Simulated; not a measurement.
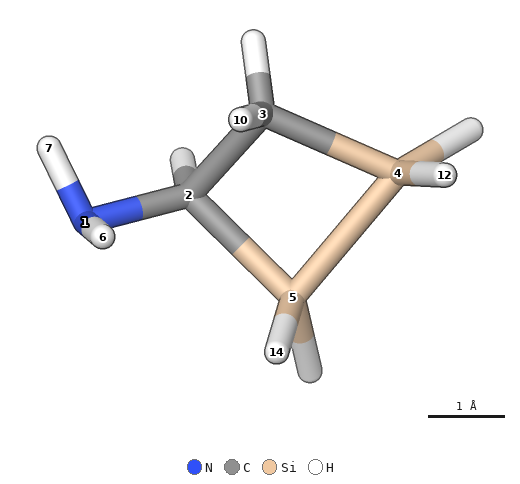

The input geometry (stick view, seen at a tilt; atoms are numbered from 1 in the order of the input). Bond lengths as drawn: C–C 1.67 Å, C–H 1.06 to 1.14 Å, C–N 1.54 Å, C–Si 1.93 to 1.97 Å, H–N 1.07 to 1.09 Å, H–Si 1.45 to 1.47 Å and Si–Si 2.21 Å.

# Run report: C$_{2}$H$_{9}$NSi$_{2}$, molecular dynamics (part 1 of 3)

C$_{2}$H$_{9}$NSi$_{2}$, SMILES NC1C[SiH2][SiH2]1, computed with RKS PBE/STO-3G.

One setting was made poor on purpose. It belongs to a series of runs on one base structure; here: dynamics from the last frame of an earlier run. Figures and captions count atoms from 1; the log counts them from 0 in places.

**The program's output**
```
Engine: dft, aarch64-unknown-linux-gnu
Functional definition: PBE
  parameter kappa = 0.804
  parameter beta = 0.06672455060314922
  exchange = pbe_x(kappa = kappa, mu = beta*pi^2/3)
  correlation = pbe_c(beta = beta)
these checks for a lower state are left out or cut short: stability, starts, cluster_reference, orbital_swaps, neighbouring_geometries, increment
588 factors; integrals over basis functions are off by at most 1.5e-5 eV
mean field evaluation 1: about -19221.6972 eV, gradient 2.4e1 eV
mean field evaluation 2: about -19221.0201 eV, gradient 2.7e1 eV
mean field evaluation 4: about -19223.5766 eV, gradient 1.0e0 eV
mean field evaluation 8: about -19223.4555 eV, gradient 4.7e-2 eV
mean field -19223.45546142 eV, -706.4489580812 hartree, gradient 8.3e-6 eV, S^2 0.000000; 0 other end points of the search recorded, 0 dependent functions left out
the calculation of the forces begins
reference -19223.45548655 eV, -706.4489590046 hartree; 28, 28 occupied and 14, 14 virtual orbitals, 588 factors
md step     0: t =     0.00 fs  T =   500.0 K  F+E_penalty+E_count = -19223.45546142 eV  E_kin = 0.775560 eV  conserved = -19222.67990143 eV  (13 SCF iters)
these checks for a lower state are left out or cut short: stability, starts, cluster_reference, orbital_swaps, neighbouring_geometries, increment
588 factors; integrals over basis functions are off by at most 2.1e-5 eV
mean field evaluation 16: about -19222.7634 eV, gradient 5.3e0 eV
mean field -19222.75949986 eV, -706.4233819654 hartree, gradient 3.2e-6 eV, S^2 0.000000; 0 other end points of the search recorded, 0 dependent functions left out
[... from here on the field's lines of each further geometry are left out, up to the last ...]
md step     1: t =     3.00 fs  T =   289.1 K  F+E_penalty+E_count = -19222.75949986 eV  E_kin = 0.448433 eV  conserved = -19222.31106683 eV  (18 SCF iters)
md step     2: t =     6.00 fs  T =   874.2 K  F+E_penalty+E_count = -19222.04691930 eV  E_kin = 1.355975 eV  conserved = -19220.69094439 eV  (19 SCF iters)
md step     3: t =     9.00 fs  T =  1371.0 K  F+E_penalty+E_count = -19222.12852486 eV  E_kin = 2.126636 eV  conserved = -19220.00188872 eV  (18 SCF iters)
md step     4: t =    12.00 fs  T =  2335.2 K  F+E_penalty+E_count = -19209.98646992 eV  E_kin = 3.622197 eV  conserved = -19206.36427252 eV  (23 SCF iters)
md step     5: t =    15.00 fs  T = 316800.7 K  F+E_penalty+E_count = -19178.47803396 eV  E_kin = 491.395887 eV  conserved = -18687.08214650 eV  (71 SCF iters)
md step     6: t =    18.00 fs  T = 1262891.5 K  F+E_penalty+E_count = -19189.77679984 eV  E_kin = 1958.896181 eV  conserved = -17230.88061872 eV  (313 SCF iters)
md step     7: t =    21.00 fs  T = 257870.6 K  F+E_penalty+E_count = -19189.46028100 eV  E_kin = 399.988319 eV  conserved = -18789.47196179 eV  (86 SCF iters)
md step     8: t =    24.00 fs  T = 1007459.1 K  F+E_penalty+E_count = -19181.82074766 eV  E_kin = 1562.689995 eV  conserved = -17619.13075295 eV  (102 SCF iters)
md step     9: t =    27.00 fs  T = 866866.7 K  F+E_penalty+E_count = -19177.19873152 eV  E_kin = 1344.614305 eV  conserved = -17832.58442672 eV  (207 SCF iters)
md step    10: t =    30.00 fs  T = 337161.7 K  F+E_penalty+E_count = -19169.72202935 eV  E_kin = 522.978291 eV  conserved = -18646.74373869 eV  (507 SCF iters)
md step    11: t =    33.00 fs  T = 1055824.3 K  F+E_penalty+E_count = -19172.61032153 eV  E_kin = 1637.710121 eV  conserved = -17534.90020100 eV  (3095 SCF iters)
md step    12: t =    36.00 fs  T = 914739.4 K  F+E_penalty+E_count = -19172.87166791 eV  E_kin = 1418.870640 eV  conserved = -17754.00102803 eV  (262 SCF iters)
md step    13: t =    39.00 fs  T = 336120.1 K  F+E_penalty+E_count = -19168.15070972 eV  E_kin = 521.362593 eV  conserved = -18646.78811682 eV  (473 SCF iters)
md step    14: t =    42.00 fs  T = 1037382.1 K  F+E_penalty+E_count = -19168.31933936 eV  E_kin = 1609.104052 eV  conserved = -17559.21528729 eV  (537 SCF iters)
md step    15: t =    45.00 fs  T = 914622.8 K  F+E_penalty+E_count = -19167.76602732 eV  E_kin = 1418.689667 eV  conserved = -17749.07636032 eV  (250 SCF iters)
md step    16: t =    48.00 fs  T = 334834.7 K  F+E_penalty+E_count = -19167.71215987 eV  E_kin = 519.368849 eV  conserved = -18648.34331073 eV  (295 SCF iters)
md step    17: t =    51.00 fs  T = 1036219.4 K  F+E_penalty+E_count = -19166.01043289 eV  E_kin = 1607.300574 eV  conserved = -17558.70985847 eV  (187 SCF iters)
md step    18: t =    54.00 fs  T = 924117.8 K  F+E_penalty+E_count = -19163.22273590 eV  E_kin = 1433.417518 eV  conserved = -17729.80521828 eV  (126 SCF iters)
md step    19: t =    57.00 fs  T = 334271.5 K  F+E_penalty+E_count = -19162.23092430 eV  E_kin = 518.495271 eV  conserved = -18643.73565348 eV  (111 SCF iters)
md step    20: t =    60.00 fs  T = 1039178.5 K  F+E_penalty+E_count = -19160.21363919 eV  E_kin = 1611.890524 eV  conserved = -17548.32311531 eV  (170 SCF iters)
md step    21: t =    63.00 fs  T = 918689.2 K  F+E_penalty+E_count = -19161.08892480 eV  E_kin = 1424.997215 eV  conserved = -17736.09170936 eV  (221 SCF iters)
md step    22: t =    66.00 fs  T = 334274.8 K  F+E_penalty+E_count = -19161.55971359 eV  E_kin = 518.500332 eV  conserved = -18643.05938206 eV  (111 SCF iters)
md step    23: t =    69.00 fs  T = 1038476.2 K  F+E_penalty+E_count = -19161.24022054 eV  E_kin = 1610.801244 eV  conserved = -17550.43897613 eV  (132 SCF iters)
md step    24: t =    72.00 fs  T = 920615.3 K  F+E_penalty+E_count = -19158.95681800 eV  E_kin = 1427.984845 eV  conserved = -17730.97197275 eV  (113 SCF iters)
md step    25: t =    75.00 fs  T = 365668.0 K  F+E_penalty+E_count = -19158.73944371 eV  E_kin = 567.194896 eV  conserved = -18591.54454780 eV  (108 SCF iters)
md step    26: t =    78.00 fs  T = 1041105.5 K  F+E_penalty+E_count = -19158.62888884 eV  E_kin = 1614.879488 eV  conserved = -17543.74940084 eV  (112 SCF iters)
md step    27: t =    81.00 fs  T = 936301.8 K  F+E_penalty+E_count = -19158.19125531 eV  E_kin = 1452.316367 eV  conserved = -17705.87488855 eV  (1231 SCF iters)
md step    28: t =    84.00 fs  T = 355810.3 K  F+E_penalty+E_count = -19157.82435704 eV  E_kin = 551.904417 eV  conserved = -18605.91994026 eV  (127 SCF iters)
md step    29: t =    87.00 fs  T = 1042447.6 K  F+E_penalty+E_count = -19158.62410125 eV  E_kin = 1616.961284 eV  conserved = -17541.66281750 eV  (48 SCF iters)
md step    30: t =    90.00 fs  T = 935350.7 K  F+E_penalty+E_count = -19158.06199722 eV  E_kin = 1450.841172 eV  conserved = -17707.22082560 eV  (62 SCF iters)
md step    31: t =    93.00 fs  T = 355479.5 K  F+E_penalty+E_count = -19158.49364719 eV  E_kin = 551.391384 eV  conserved = -18607.10226274 eV  (62 SCF iters)
md step    32: t =    96.00 fs  T = 1042115.3 K  F+E_penalty+E_count = -19153.33066822 eV  E_kin = 1616.445914 eV  conserved = -17536.88475422 eV  (76 SCF iters)
md step    33: t =    99.00 fs  T = 985103.7 K  F+E_penalty+E_count = -19155.79309315 eV  E_kin = 1528.014071 eV  conserved = -17627.77902171 eV  (184 SCF iters)
md step    34: t =   102.00 fs  T = 356510.4 K  F+E_penalty+E_count = -19154.71476046 eV  E_kin = 552.990391 eV  conserved = -18601.72436939 eV  (216 SCF iters)
md step    35: t =   105.00 fs  T = 1066868.2 K  F+E_penalty+E_count = -19154.07838504 eV  E_kin = 1654.840633 eV  conserved = -17499.23775185 eV  (67 SCF iters)
md step    36: t =   108.00 fs  T = 968149.7 K  F+E_penalty+E_count = -19153.61889455 eV  E_kin = 1501.716395 eV  conserved = -17651.90249944 eV  (64 SCF iters)
md step    37: t =   111.00 fs  T = 356243.8 K  F+E_penalty+E_count = -19153.56328844 eV  E_kin = 552.576847 eV  conserved = -18600.98644098 eV  (68 SCF iters)
md step    38: t =   114.00 fs  T = 1066578.6 K  F+E_penalty+E_count = -19153.74540694 eV  E_kin = 1654.391385 eV  conserved = -17499.35402144 eV  (81 SCF iters)
the calculation of the forces begins
reference -19154.38915313 eV, -703.9108180663 hartree; 28, 28 occupied and 14, 14 virtual orbitals, 496 factors
md step    39: t =   117.00 fs  T = 968958.3 K  F+E_penalty+E_count = -19154.38906227 eV  E_kin = 1502.970612 eV  conserved = -17651.41845014 eV  (340 SCF iters)
these checks for a lower state are left out or cut short: stability, starts, cluster_reference, orbital_swaps, neighbouring_geometries, increment
496 factors; integrals over basis functions are off by at most 1.7e-5 eV
mean field -19154.09688888 eV, -703.9000775533 hartree, gradient 4.1e-6 eV, S^2 0.000000; 0 other end points of the search recorded, 0 dependent functions left out
the calculation of the forces begins
reference -19154.09697986 eV, -703.9000808967 hartree; 28, 28 occupied and 14, 14 virtual orbitals, 496 factors
md step    40: t =   120.00 fs  T = 355656.8 K  F+E_penalty+E_count = -19154.09688888 eV  E_kin = 551.666446 eV  conserved = -18602.43044239 eV  (115 SCF iters)
```

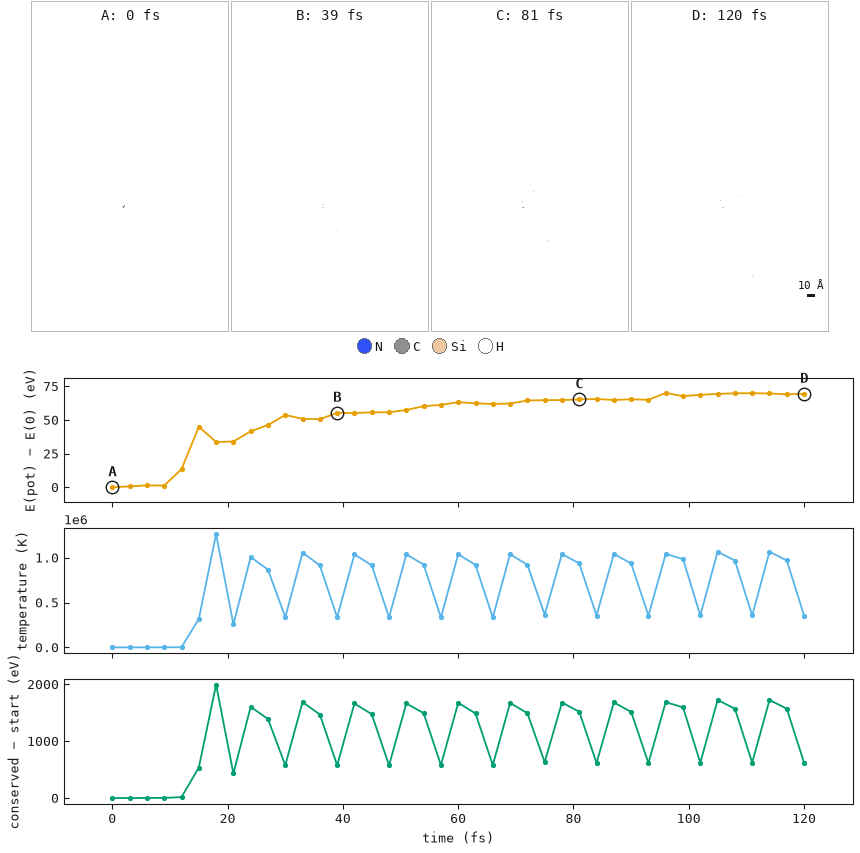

Frames of the molecular dynamics (ball-and-stick, seen at an oblique angle) above the curves, on which the letters mark them. The trajectory kept here has 41 frames over 120 fs. The temperature starts at 500 K, ranges from 289 to 1262891 K and averages 783313 K over the second half. The potential energy ends 69.359 eV above its first value. The conserved quantity stays within 2000 eV. After an unweighted best fit of the last frame on the first, the root-mean-square displacement is 119.77 Å, and H8 has moved furthest (389.04 Å).

```
Total energy: -19154.09697986 eV, -703.9000808967 hartree
Atom 0 at    -2.873391    -6.548608    13.004309 Å, force     0.000040     0.000069    -0.000127 eV/Å
Atom 1 at    15.830632     7.335640   -22.370128 Å, force     0.000117    -0.000107     0.000405 eV/Å
Atom 2 at     1.330055    -1.853008     0.614956 Å, force    -1.111942     5.072273     1.597861 eV/Å
Atom 3 at    -0.489215    -1.453344     1.180585 Å, force     5.193334    -0.913698    -1.555807 eV/Å
Atom 4 at     2.662662    -0.393953     0.654968 Å, force    -4.081505    -4.158557    -0.042063 eV/Å
Atom 5 at    75.046401    63.110795  -117.831057 Å, force     0.000001    -0.000001     0.000000 eV/Å
Atom 6 at   -36.904266    34.685051   -55.034207 Å, force     0.000006    -0.000005     0.000006 eV/Å
Atom 7 at  -223.937649   -83.268650   321.552573 Å, force     0.000000    -0.000000     0.000000 eV/Å
Atom 8 at   -49.477022    -7.759884   -10.060450 Å, force     0.000021    -0.000002     0.000003 eV/Å
Atom 9 at    23.533425    61.420596   -70.385026 Å, force    -0.000001    -0.000006     0.000008 eV/Å
Atom 10 at    26.347542    -4.912991   -11.347972 Å, force    -0.000094     0.000054    -0.000043 eV/Å
Atom 11 at    -6.646238     7.723165   -13.612327 Å, force     0.000175    -0.000109     0.000177 eV/Å
Atom 12 at   -38.700743    16.157864    36.071936 Å, force     0.000017    -0.000004    -0.000008 eV/Å
Atom 13 at    15.194406     5.308452   -11.557003 Å, force    -0.000168     0.000094    -0.000412 eV/Å
Dipole moment:     8.299772    -1.841849    -4.343233 e Å
Checks for a lower state left out: stability, starts, cluster_reference, orbital_swaps, neighbouring_geometries, increment
```

**Trajectory as extended XYZ (Å, eV, eV/Å), 33 of the 41 frames kept, from step=0 to step=40**
```
14
Properties=species:S:1:pos:R:3:forces:R:3 step=0 time_fs=0.0 energy=-19223.45546 temperature=500.0
N    -0.6138    2.3691    1.3626   -0.9691  -0.9014   0.0406
C    -0.6467    0.8619    1.0514    0.1003  -1.7054  -1.0459
C    -0.8901    0.3707   -0.5283    1.6329  -0.7282   2.1671
Si    0.3171   -1.1860   -0.6580   -0.6597   1.1482  -0.2451
Si    1.0265   -0.1017    1.1350    0.4493   0.1953   0.7311
H     0.0295    2.7558    0.5997   -0.0352   0.0890  -0.1835
H    -1.5951    2.6903    1.0129    0.6449   0.0498   0.1050
H    -1.4685    0.3199    1.6260    0.7541   0.9547  -0.0708
H    -1.9160    0.1236   -0.6258   -1.9629   0.1315  -0.8526
H    -0.5298    1.1894   -1.1469   -0.2133   0.3011  -0.9010
H    -0.1797   -2.5691   -0.6363   -0.2292   0.4241   0.0786
H     1.0696   -0.9846   -1.8816    0.2863  -0.2357  -0.0616
H     1.5255   -0.7569    2.3396   -0.1112   0.0956   0.1701
H     2.0359    0.8272    0.6736    0.3128   0.1814   0.0679
14
Properties=species:S:1:pos:R:3:forces:R:3 step=1 time_fs=3.0 energy=-19222.75950 temperature=289.1
N    -0.6217    2.3888    1.3786    0.9245  -0.6689  -2.1324
C    -0.6574    0.8585    1.0225    3.6533   0.6806  -2.2297
C    -0.8979    0.3668   -0.5063   -0.3514   0.5785   0.0840
Si    0.3290   -1.1891   -0.6577   -1.9634   0.1516   0.3812
Si    1.0301   -0.1069    1.1343   -0.7762   1.3853  -1.0926
H     0.0259    2.7178    0.4999   -1.1740  -0.2198   1.7085
H    -1.5824    2.7665    1.0179    0.2879  -0.3663   0.0479
H    -1.4011    0.3219    1.4791   -2.8414  -1.3145   2.8877
H    -2.0190    0.1154   -0.5174    1.3102   0.8691  -1.2304
H    -0.4943    1.2542   -1.1406   -1.3809  -1.6238   0.1755
H    -0.2708   -2.5968   -0.6244    0.4853   1.5014  -0.0025
H     1.0612   -0.9690   -1.8560    0.6212  -0.2319  -0.7778
H     1.5029   -0.7962    2.2194    0.6451  -1.1199   2.3498
H     2.0491    0.8237    0.7519    0.5600   0.3786  -0.1693
14
Properties=species:S:1:pos:R:3:forces:R:3 step=2 time_fs=6.0 energy=-19222.04692 temperature=874.2
N    -0.6220    2.4046    1.3792   -1.8074  -3.0023   1.9976
C    -0.6374    0.8629    0.9761   -3.3389  -3.0273   4.0233
C    -0.9105    0.3687   -0.4863    0.8125  -1.9384   1.1421
Si    0.3342   -1.1922   -0.6559   -0.7779   2.3165  -1.0904
Si    1.0305   -0.1071    1.1294    1.8206  -0.2675   2.3682
H    -0.0952    2.6565    0.5744    2.9332   1.9085  -3.1370
H    -1.5501    2.8052    1.0261   -0.7173  -0.3784   0.1814
H    -1.6300    0.1781    1.6235    3.8049   2.8886  -1.5753
H    -1.9622    0.1927   -0.5205   -1.4894  -0.2097  -1.0991
H    -0.5944    1.1516   -1.1037    0.4337   1.7180  -2.3093
H    -0.3098   -2.4796   -0.6140   -0.1454  -0.3584   0.0234
H     1.1111   -0.9733   -1.9076   -0.3460  -0.4531   0.5829
H     1.5467   -0.9494    2.3330   -0.8816   1.2370  -1.1420
H     2.1141    0.8555    0.8123   -0.3010  -0.4336   0.0343
14
Properties=species:S:1:pos:R:3:forces:R:3 step=4 time_fs=12.0 energy=-19209.98647 temperature=2335.2
N    -0.6105    2.4060    1.3596  -26.9662 -21.3756  37.9718
C    -0.6301    0.8410    0.9478   -2.9202  -0.3315   5.3027
C    -0.9439    0.3690   -0.4792   10.6463 -18.7947  23.7374
Si    0.3364   -1.1778   -0.6602   -0.8006   2.7513  -1.2320
Si    1.0451   -0.1081    1.1370    1.5849  -0.7743   2.6763
H    -0.2754    2.6742    0.8015   26.4618  19.8865 -40.5828
H    -1.5960    2.7693    1.0324    0.5954  -0.8159   1.3067
H    -1.5729    0.3028    1.7749    3.5387   1.9090  -3.0317
H    -1.7845    0.3165   -0.6911  -18.2541  -3.5001  -2.2542
H    -0.8192    0.8710   -1.0700    8.4137  21.2273 -23.0809
H    -0.4268   -2.3656   -0.5834   -0.2990  -1.1441   0.0949
H     1.1520   -1.0827   -1.9244   -0.7137  -0.2102   0.8316
H     1.4559   -1.0111    2.3847   -0.8894   1.5869  -1.6635
H     2.1798    0.8266    0.9292   -0.3975  -0.4145  -0.0764
```

Time and hardware: the PBE/STO-3G dynamics run behind this (14 atoms in its input) took 6.3 min of wall time on one thread of Arm Neoverse N1, with a peak memory of 0.093 GiB. Launch command: `dft run input.yaml --threads 1 --pin off --max-ram 2048MiB --backend cpu --events-out ev --progress --plain --runs-dir out`. The host was shared, so the time is rough. The program was a development build.
